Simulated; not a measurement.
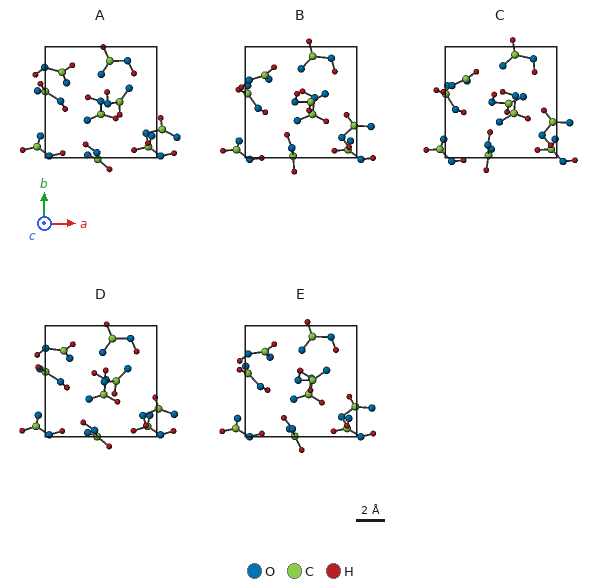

5 geometries from one relaxation of an amorphous cell of composition H2CO2, in shuffled order. A ball-and-stick model of the cell of the calculation, seen along the c axis.

The cell holds 8 HCOOH. The run prepares the start of a later molecular dynamics calculation, from a guessed geometry.

All numbers below come from DFT PBE-D3(BJ), scalar-relativistic, plane waves, PAW. Settings: plane-wave cutoff 420 eV; k-point mesh 1 × 1 × 1; occupations fermi dirac; smearing width 0.02 eV; no spin polarisation; atoms relaxed in a fixed cell; force threshold 0.3 eV/Å; at most 15 steps.

Order the frames from highest to lowest energy.

Answer. C, B, E, D, A. They are steps 0, 4, 7, 12, 15, at +74.1 meV per atom, +33.4 meV per atom, +18.0 meV per atom, +6.3 meV per atom relative to the last. After 14 accepted moves (15 points after the start) the energy has fallen by 74.1 meV per atom. Largest force component: 1.3 eV/Å at the start, 0.27 eV/Å at the end. 1 step only repeated the SCF at the same geometry. The forces were under the threshold at step 9 (counted from 0), but the run went on from there. The largest move is that of an H atom, 1.78 Å along [3 0 −1]. Largest moves by element: H 1.78 Å, O 1.45 Å, C 1.02 Å. The cell doesn't change. Near-neighbour distances that change, for instance: H–O 0.980 → 1.020 Å, C–O 1.350 → 1.313 Å, C–O 1.212 → 1.231 Å, C–O 1.350 → 1.333 Å. Bond angles that change, for instance: C–O–H 106.0° → 114.1°, C–O–H 106.0° → 113.5°, C–O–H 106.0° → 111.5°.

Limits of the set-up: the program's low-accuracy preset was used; the periodic images lie only 8.0 Å apart, so the values are limited by the cell's size.

Cost: the PBE-D3(BJ) relaxation behind this (40 atoms in its input) needed 58 s of wall time on one thread of Arm Neoverse V2, with a peak memory of 0.48 GiB. Launch command: `dft run input.yaml --threads 1 --pin off --max-ram 3072MiB --backend cpu --events-out ev --progress --plain --runs-dir out`. The host was shared with other jobs. The program was a development build.
